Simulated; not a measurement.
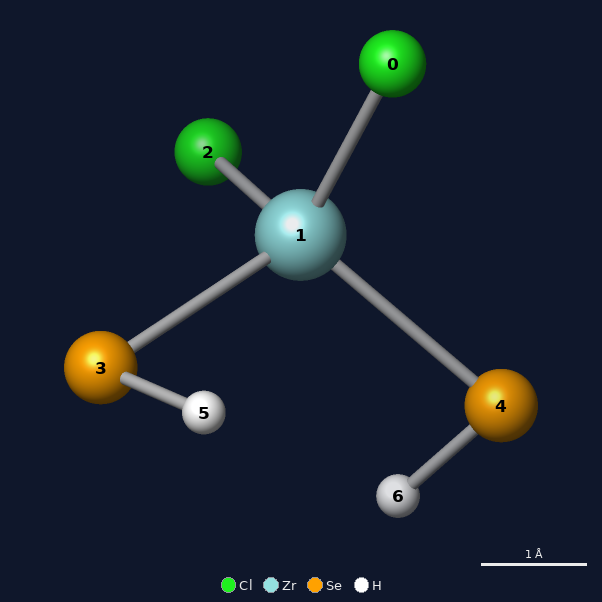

Starting geometry of the run. Atoms are numbered from 0, in the order of the input.

The calculation was set up as follows.

```yaml
crystal:
  periodic: [false, false, false]
  atoms:
    - {symbol: Cl, position_ang: [-1.255070, -2.351559, -0.687091]}
    - {symbol: Zr, position_ang: [0.174976, -0.665794, 0.015832]}
    - {symbol: Cl, position_ang: [2.236190, -1.407260, 0.779099]}
    - {symbol: Se, position_ang: [-0.800148, 0.676165, 1.956105]}
    - {symbol: Se, position_ang: [0.398036, 0.889153, -1.996543]}
    - {symbol: H, position_ang: [-1.885140, 1.057051, 1.031384]}
    - {symbol: H, position_ang: [1.131166, 1.802254, -1.098776]}
basis:
  gaussian: {orbitals: def2-SVP}
hamiltonian: {xc: {name: revPBE}}
md: {timestep: 1 fs, n_steps: 30, ensemble: nvt_nose_hoover, temperature: 500, initial_velocities: maxwell_boltzmann, seed: 536}
```

It was started with:

```sh
dft run in.yaml --threads 4 --pin off --events-out ev --progress --plain --max-ram 11315MiB
```

Result (its end):

```
mean field -157026.23997743 eV, -5770.6078829622 hartree, gradient 1.8e-5 eV, S^2 0.000000; 1 other end points of the search recorded, 0 dependent functions left out
the calculation of the forces begins
reference -157026.24007415 eV, -5770.6078865165 hartree; 58, 58 occupied and 83, 83 virtual orbitals, 1476 factors
md step    30: t =    30.00 fs  T =   252.8 K  F+E_penalty+E_count = -157026.23997743 eV  E_kin = 0.163413 eV  conserved = -157026.07927332 eV  (31 SCF iters)
Total energy: -157026.24007415 eV, -5770.6078865165 hartree
Atom 0 at    -1.330829    -2.356705    -0.618627 Å, force     0.465892     0.414149     0.126854 eV/Å
Atom 1 at     0.208425    -0.647034     0.064350 Å, force     0.257010    -0.466896    -0.612113 eV/Å
Atom 2 at     2.331159    -1.492659     0.769157 Å, force    -0.452066     0.149709    -0.122806 eV/Å
Atom 3 at    -0.856969     0.644025     1.940436 Å, force     0.001898     0.058440     0.540527 eV/Å
Atom 4 at     0.399733     0.932007    -2.052208 Å, force    -0.207841    -0.444525     0.048947 eV/Å
Atom 5 at    -1.096150     1.301668     0.621005 Å, force    -0.164923     0.255987    -0.273579 eV/Å
Atom 6 at     0.958151     2.204795    -1.548726 Å, force     0.100029     0.033136     0.292171 eV/Å
Dipole moment:    -0.009069     0.346840     0.084290 e Å
```

Self-consistency was reached.

The run behind this (7 atoms in its input) took 70 s (wall time) on 4 threads of Arm Neoverse V2. The host was shared, so the time is rough. The program was a development build.
